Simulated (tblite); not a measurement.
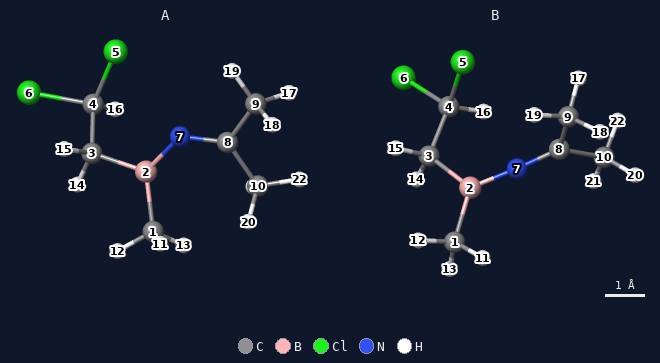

Two geometries of C$_{6}$H$_{12}$BCl$_{2}$N, drawn at one scale. One is the start of a relaxation, the other its converged end. Style: ball-and-stick. Shown at a tilt.

Computed with tblite 0.8.0, GFN2-xTB geometry optimisation, gas phase. 

Question: Which of the two is the end point?

Answer: Structure B is the relaxed one. H20 moves most after the best rigid fit: 2.03 Å. Largest moves by element: H 2.03 Å, Cl 1.33 Å, C 1.10 Å, N 0.95 Å, B 0.49 Å. Near-neighbour distances that change, for instance: B2–N7 1.502 → 1.341 Å, C4–H16 1.142 → 1.091 Å, C3–H15 1.129 → 1.092 Å, C10–H22 1.122 → 1.089 Å. Among the angles between lasting bonds that change: B2–N7–C8 125.6° → 176.0°, H20–C10–H21 115.8° → 109.2°, C3–C4–Cl6 105.8° → 111.6°. Among other motions, groups turn about C8–C10 by about 50°, B2–C3 by about 40°, C1–B2 by about 40°. Over 147 geometry steps the energy falls by 1.417 eV. The run took 3 s on 1 thread of Arm Neoverse N1 (shared host).
